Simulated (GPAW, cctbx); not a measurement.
# Convergence of structure factors with the cutoff: CaHg₂

CaHg₂ (space group P6/mmm, No. 191), with a = 5.046 Å and c = 3.512 Å. Three structure factors of the conventional cell, by PBE in GPAW, with cutoffs from 250 eV to 750 eV on a 5 × 5 × 7 mesh. The cell and the atoms were relaxed with PBE first.

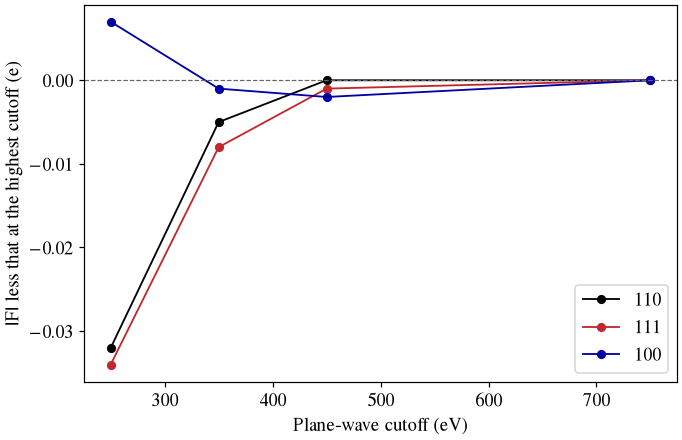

At 250 eV the worst of the three is off by 0.034 e from the last run. From 450 eV on, all three stay within 0.005 e of it. Bonding changes these structure factors by 0.26, 0.22 and 0.15 e.

Values given without a source come from calculations.

Run times and hardware (CaHg2), all on 1 thread of Intel Xeon at 2.80GHz (Skylake/Cascade Lake), shared host:

| program | run | level | atoms | k-mesh | cutoff | runs | wall time |
| --- | --- | --- | --- | --- | --- | --- | --- |
| GPAW | SCF and density | PBE | 3 | 7×5×5 | 450 eV | 1 | 25 s |
| cctbx | structure factors | – | – | – | – | 4 | 0.32 to 0.53 s each |
| GPAW | SCF and density | PBE | 3 | 7×5×5 | 250 eV | 1 | 15 s |
| GPAW | SCF and density | PBE | 3 | 7×5×5 | 350 eV | 1 | 23 s |
| GPAW | SCF and density | PBE | 3 | 7×5×5 | 750 eV | 1 | 53 s |

Each time is that of one step. Some steps read the files of earlier runs, which need not all be listed here.
